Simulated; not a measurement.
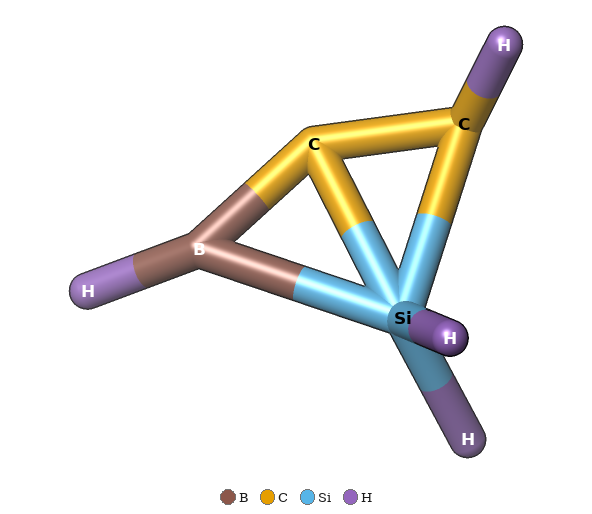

State: charge −1, singlet. Computed geometry: PBE0-D4/def2-TZVPD optimisation. No frequency run is at hand to confirm it as a minimum. Method: RKS B3LYP-D4/def2-TZVPPD.

### Estimate the dispersion correction.

−32.5 kJ/mol.

Timing: the B3LYP-D4/def2-TZVPPD run behind this (8 atoms in its input) needed 2.1 s of wall time on 2 threads of Intel Xeon 6975P-C. The host was shared with other jobs. The program was a development build.
